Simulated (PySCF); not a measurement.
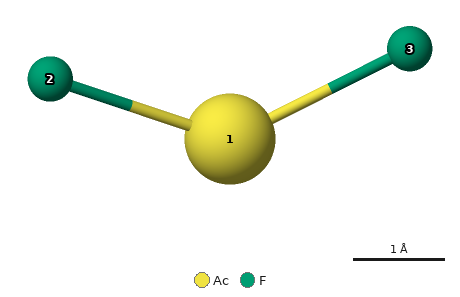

AcF2 (charge +1), before the relaxation. A ball-and-stick model, seen at a tilt.

Method: PySCF, RKS PBE0, Ac Stuttgart RSC 1997 with ECP60, F def2-SVP; non-relativistic Hamiltonian with scalar-relativistic core potentials; density fitting.

Input
```
mol = gto.M(atom='''
Ac     0.00000     0.00000    -0.13045
F      2.03310    -0.00000     0.77945
F     -2.03310     0.00000     0.77945''',
    basis={'Ac': 'Stuttgart RSC 1997', 'F': 'def2-SVP'},
    ecp={'Ac': 'Stuttgart RSC 1997'},
    charge=1, spin=0)
mf = dft.RKS(mol, xc='PBE0')
mf.grids.atom_grid = (50, 194)  # f atoms: at least (60, 302), unpruned
mf = mf.density_fit()  # Ac AutoAux, F def2-universal-JKFIT
mf.conv_tol = 1e-08; mf.max_cycle = 55
mf.kernel(dm0)
# quasi-Newton relaxation in Cartesian coordinates to a largest gradient under 0.00045 Eh/bohr, steps kept in the point group
```

Launched with:
```bash
OMP_NUM_THREADS=2 python run.py
```

> What does the optimiser find from here?

After 7 geometry steps the energy has fallen by 8.09 kcal/mol. The largest force component goes from 2.1 to 0.00096 eV/Å. The largest moves after the best rigid fit, 0.30 Å, are those of F2 and F3. By element the largest moves are F 0.30 Å, Ac 0.18 Å. Among the contacts that change: Ac1–F2 2.227 → 2.104 Å. Among the angles between lasting bonds that change: F2–Ac1–F3 131.8° → 112.3°.

Final geometry:

```xyz
3

Ac    0.0000    0.0000   -0.3056
F     1.7471    0.0000    0.8670
F    -1.7471    0.0000    0.8670
```

The end point in the same view:

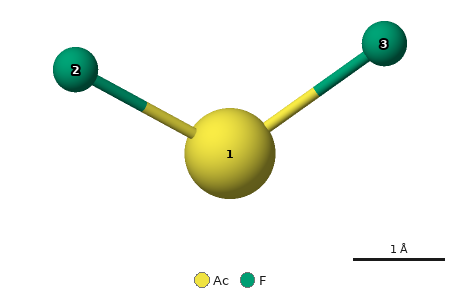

Cost: the PySCF run behind this (3 atoms in its input) needed 40 s (wall time) on 2 threads of Arm Neoverse V1. The host was shared with other jobs, which can slow a run.
